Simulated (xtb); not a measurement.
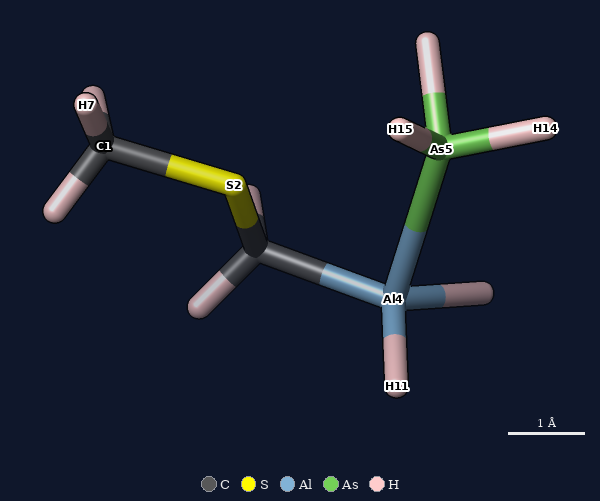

**Figure 1.** The structure as given in the input (stick view, seen at a tilt; atoms are numbered from 1 in the order of the input). Sticks mark near contacts.

**Run report: C$_{2}$H$_{10}$AlAsS, frequency calculation (part 1 of 2)**

- system: C$_{2}$H$_{10}$AlAsS, SMILES CS[CH2][AlH2-][AsH3+]
- method: GFN1-xTB (xtb 6.7.1)

The geometry was optimised with GFN1-xTB.

Input (coord):
```
$coord
     -3.042213396251      3.139666572498      2.203363969530  c
     -0.628787470708      0.894785320010      1.211201062318  s
     -2.271148445620     -1.094756138518     -1.053673492569  c
      0.550477220103     -3.568766683617     -1.418749682585  al
      4.224463854340     -0.364981703710     -0.653486191157  as
     -4.593395085650      2.156838912342      3.128781750020  h
     -2.152020110724      4.431029817023      3.532748503682  h
     -3.759005412583      4.194738462399      0.589235502920  h
     -2.872194736819      0.044710920109     -2.675171891065  h
     -3.997451054988     -1.817330716791     -0.164746323545  h
      0.999721811711     -5.384963564734      0.833539296311  h
      1.332597068564     -4.550743967018     -4.081090333264  h
      4.350187333411      2.082931723608     -1.970285149319  h
      6.924485643944     -0.916347095092     -1.273845483349  h
      4.934282781272      0.753188141492      1.792216256595  h
$end
```

File .CHRG:
```
0
```

File .UHF:
```
0
```

File xtb.inp:
```
$hess
   step=0.1
$end
```

Hardware: 1 thread of Intel Xeon @ 2.50GHz (Skylake/Cascade Lake), 189 GiB of memory available, shared host.

Run as:
```bash
xtb --gfn 1 --hess --input xtb.inp -- coord > xtb.out 2> xtb.err
```

What the program printed:
```
* xtb version 6.7.1
   ID    Z sym.   atoms
    1    6 c      1, 3
    2   16 s      2
    3   13 al     4
    4   33 as     5
    5    1 h      6-15

           -------------------------------------------------
          |                Calculation Setup                |
           -------------------------------------------------

          program call               : xtb --gfn 1 --hess --input xtb.inp -- coord
          coordinate file            : coord
          omp threads                :                     1

molecular fragmentation (1/2 indicates fragments):
111111111112111
# atoms in fragment 1/2:    14     1
 fragment masses (1/2) :      167.06        1.01
CMA distance (Bohr)    :   5.704
constraining FC (au)   :  0.0500

           -------------------------------------------------
          |                 G F N 1 - x T B                 |
           -------------------------------------------------

      * Hamiltonian:
        H0-scaling (s, p, d)           1.850000    2.250000    2.000000
        zeta-weighting                 0.000000
      * Dispersion:
        s8                             2.400000
        a1                             0.630000
        a2                             5.000000
        s9                             0.000000
      * Repulsion:
        kExp                           1.500000
        rExp                           1.000000
      * Coulomb:
        alpha                          2.000000
        third order                    atomic
        anisotropic                    false
      * Halogen bond correction:
        rad-scale                      1.300000
        damping                        0.440000

          ...................................................
          :                      SETUP                      :
          :.................................................:
          :  # basis functions                  58          :
          :  # atomic orbitals                  55          :
          :  # shells                           33          :
          :  # electrons                        32          :
          :  # halogen bonds                     0          :
          :  max. iterations                   250          :
          :  Hamiltonian                  GFN1-xTB          :
          :  restarted?                      false          :
          :  GBSA solvation                  false          :
          :  PC potential                    false          :
          :  electronic temp.          300.0000000     K    :
          :  accuracy                    1.0000000          :
          :  -> integral cutoff          0.2500000E+02      :
          :  -> integral neglect         0.1000000E-07      :
          :  -> SCF convergence          0.1000000E-05 Eh   :
          :  -> wf. convergence          0.2000000E-04 e    :
          :  Broyden damping             0.4000000          :
          :  net charge                          0          :
          :  unpaired electrons                  0          :
          ...................................................

 iter      E             dE          RMSdq      gap      omega  full diag
   1    -16.9736830 -0.169737E+02  0.596E+00    5.00       0.0  T
   2    -16.9688400  0.484303E-02  0.384E+00    3.75       1.0  T
   3    -16.7183385  0.250501E+00  0.333E+00    5.07       1.0  T
   4    -17.0881044 -0.369766E+00  0.413E-01    5.10       1.0  T
   5    -17.0898885 -0.178410E-02  0.108E-01    4.99       1.0  T
   6    -17.0902915 -0.403021E-03  0.270E-02    5.03       1.0  T
   7    -17.0902914  0.103645E-06  0.122E-02    5.04       2.1  T
   8    -17.0902924 -0.104410E-05  0.345E-03    5.04       7.5  T
   9    -17.0902925 -0.984723E-07  0.693E-04    5.04      37.3  T
  10    -17.0902925 -0.941005E-08  0.275E-04    5.04      94.1  T
  11    -17.0902925 -0.172818E-08  0.176E-04    5.04     146.7  T
  12    -17.0902925 -0.113443E-08  0.321E-06    5.04    8034.7  T

   *** convergence criteria satisfied after 12 iterations ***

         #    Occupation            Energy/Eh            Energy/eV
      -------------------------------------------------------------
         1        2.0000           -0.8772028             -23.8699
       ...           ...                  ...                  ...
        10        2.0000           -0.5024649             -13.6728
        11        2.0000           -0.4946258             -13.4595
        12        2.0000           -0.4655379             -12.6679
        13        2.0000           -0.4497993             -12.2397
        14        2.0000           -0.4256652             -11.5829
        15        2.0000           -0.4038652             -10.9897
        16        2.0000           -0.3982705             -10.8375 (HOMO)
        17                         -0.2132029              -5.8015 (LUMO)
        18                         -0.2091566              -5.6914
        19                         -0.1751627              -4.7664
        20                         -0.1432005              -3.8967
        21                         -0.1246512              -3.3919
       ...                                ...                  ...
        55                          1.4927262              40.6191
      -------------------------------------------------------------
                  HL-Gap            0.1850676 Eh            5.0359 eV
             Fermi-level           -0.3057367 Eh           -8.3195 eV

 SCC (total)                   0 d,  0 h,  0 min,  0.030 sec
 SCC setup                      ...        0 min,  0.000 sec (  0.623%)
 Dispersion                     ...        0 min,  0.000 sec (  0.559%)
 classical contributions        ...        0 min,  0.000 sec (  0.119%)
 integral evaluation            ...        0 min,  0.006 sec ( 20.440%)
 iterations                     ...        0 min,  0.008 sec ( 27.572%)
 molecular gradient             ...        0 min,  0.015 sec ( 49.271%)
 printout                       ...        0 min,  0.000 sec (  1.343%)

         :::::::::::::::::::::::::::::::::::::::::::::::::::::
         ::                     SUMMARY                     ::
         :::::::::::::::::::::::::::::::::::::::::::::::::::::
         :: total energy             -16.964514955410 Eh    ::
         :: gradient norm              0.000031979641 Eh/a0 ::
         :: HOMO-LUMO gap              5.035944902056 eV    ::
         ::.................................................::
         :: SCC energy               -17.090292546286 Eh    ::
         :: -> electrostatic           0.012487353358 Eh    ::
         :: repulsion energy           0.132340683392 Eh    ::
         :: dispersion energy         -0.006563092517 Eh    ::
         :: halogen bond corr.         0.000000000000 Eh    ::
         :: add. restraining           0.000000000000 Eh    ::
         :: total charge              -0.000000000000 e     ::
         :::::::::::::::::::::::::::::::::::::::::::::::::::::

           -------------------------------------------------
          |                Numerical Hessian                |
           -------------------------------------------------
step length          :   0.10000
SCC accuracy         :   0.30000
Hessian scale factor :   1.00000
frozen atoms in %    :   0.00000    0
RMS gradient         :   0.00003
estimated CPU  time      0.04 min

writing file <hessian>.

 projected vibrational frequencies (cm⁻¹)
eigval :       -0.00    -0.00    -0.00     0.00     0.00     0.00
eigval :      -98.75    46.73    74.82    91.69   125.40   144.72
eigval :      197.97   243.13   265.99   323.52   397.52   493.96
eigval :      566.79   574.12   632.12   731.11   749.87   758.00
eigval :      926.70   942.06  1006.20  1033.65  1043.32  1060.56
eigval :     1063.77  1301.22  1426.30  1438.54  1450.72  1662.67
eigval :     1698.92  2027.42  2156.54  2178.75  2956.35  2966.07
eigval :     3040.30  3086.44  3097.11
           -------------------------------------------------
          |                Property Printout                |
           -------------------------------------------------

    * Orbital Energies and Occupations

         #    Occupation            Energy/Eh            Energy/eV
      -------------------------------------------------------------
         1        2.0000           -0.8772028             -23.8699
       ...           ...                  ...                  ...
         4        2.0000           -0.6013966             -16.3648
         5        2.0000           -0.5373648             -14.6224
         6        2.0000           -0.5332108             -14.5094
         7        2.0000           -0.5300949             -14.4246
         8        2.0000           -0.5112443             -13.9117
         9        2.0000           -0.5094408             -13.8626
        10        2.0000           -0.5024649             -13.6728
        11        2.0000           -0.4946258             -13.4595
        12        2.0000           -0.4655379             -12.6679
        13        2.0000           -0.4497993             -12.2397
        14        2.0000           -0.4256652             -11.5829
        15        2.0000           -0.4038652             -10.9897
        16        2.0000           -0.3982705             -10.8375 (HOMO)
        17                         -0.2132028              -5.8015 (LUMO)
        18                         -0.2091566              -5.6914
        19                         -0.1751627              -4.7664
        20                         -0.1432005              -3.8967
        21                         -0.1246512              -3.3919
        22                         -0.1134468              -3.0870
        23                         -0.1056920              -2.8760
        24                         -0.1002290              -2.7274
        25                         -0.0986752              -2.6851
        26                         -0.0907118              -2.4684
        27                         -0.0900223              -2.4496
       ...                                ...                  ...
        55                          1.4927263              40.6191
      -------------------------------------------------------------
                  HL-Gap            0.1850677 Eh            5.0359 eV
             Fermi-level           -0.3057367 Eh           -8.3195 eV

  Mulliken/CM5 charges         n(s)   n(p)   n(d)
     1c    -0.02865 -0.16238   1.016  3.013  0.000
     2s    -0.08081 -0.12483   1.916  4.150  0.015
     3c    -0.13382 -0.19056   1.046  3.088  0.000
     4al    0.25284  0.03826   1.220  1.278  0.249
     5as    0.10218 -0.08185   1.740  2.952  0.206
     6h     0.03313  0.08598   0.967  0.000  0.000
     7h     0.03410  0.08718   0.966  0.000  0.000
     8h     0.03086  0.08363   0.969  0.000  0.000
     9h     0.02512  0.08175   0.975  0.000  0.000
    10h     0.03197  0.08935   0.968  0.000  0.000
    11h    -0.15510 -0.07326   1.155  0.000  0.000
    12h    -0.15703 -0.07714   1.157  0.000  0.000
    13h     0.02073  0.08820   0.979  0.000  0.000
    14h     0.00224  0.06542   0.998  0.000  0.000
    15h     0.02224  0.09023   0.978  0.000  0.000

Wiberg/Mayer (AO) data.
largest (>0.10) Wiberg bond orders for each atom

 ---------------------------------------------------------------------------
     #   Z sym  total        # sym  WBO       # sym  WBO       # sym  WBO
```

Cost: the xtb run behind this (15 atoms in its input) took 3.3 s of wall time on one thread of Intel Xeon at 2.5 GHz (Skylake/Cascade Lake). The machine was shared with other jobs, which can slow a run.
